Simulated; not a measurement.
System: C2H2AlO (SMILES C#[C][Al][OH]) (doublet).

```yaml
atoms:
  - { symbol: C, position_ang: [-0.2399, 1.0683, -1.3809] }
  - { symbol: C, position_ang: [-0.0255, 0.5296, -0.3044] }
  - { symbol: Al, position_ang: [0.3328, -0.1460, 1.4626] }
  - { symbol: O, position_ang: [0.3425, -1.8275, 1.7485] }
  - { symbol: H, position_ang: [0.1774, -2.4926, 1.0747] }
  - { symbol: H, position_ang: [-0.4299, 1.5332, -2.3330] }
```

Geometry: PBE0-D3(BJ)/def2-SVP.

Theory: isolated molecule in a Gaussian basis; Kohn-Sham density functional theory, functional PBE0.

Question: What can the converged electron density, electron localisation function and spin density tell about the bonding?

Answer: C–C (1.22 Å): the density is about 2.8 e/Å³ at the midpoint; the ELF peaks at about 0.85 between the atoms; a multiple bond.
Al–O (1.71 Å): the density is about 0.87 e/Å³ at the midpoint; the ELF peaks at about 0.90 in the valence shell of O, 0.7 Å from its nucleus, and is about 0.40 at the midpoint.
C–Al (1.93 Å): the density is about 0.7 e/Å³ at the midpoint; the ELF peaks at about 0.95 between the atoms; a shared but strongly polarised pair.
O–H (0.96 Å): the density is about 3.7 e/Å³ at the midpoint; the ELF climbs to about 1 towards the hydrogen, as it does in any bond to H; an ordinary covalent bond to hydrogen.
The unpaired spin (1 electron) lies mostly on Al3 (about 0.9) and C2 (about 0.1), in electrons by Hirshfeld's partition.

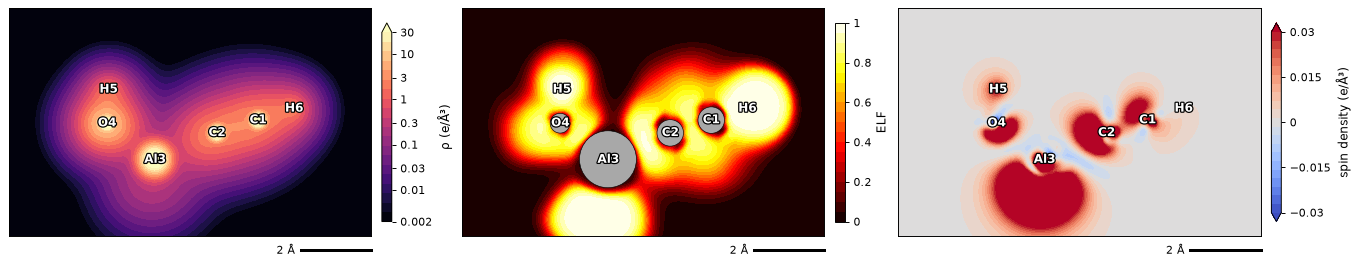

Computed electron density, electron localisation function and spin density on the molecular plane, in this order. Grey discs cover the atomic cores in the ELF map. 

Cost: the run behind this (6 atoms in its input) took 26 s on one thread of Intel Xeon at 2.5 GHz (Skylake/Cascade Lake). Command: `dft run input.yaml --threads 1 --pin off --max-ram 2610MiB --events-out events.jsonl --progress --plain --runs-dir runs`. The host was shared with other jobs. The program was a development build.
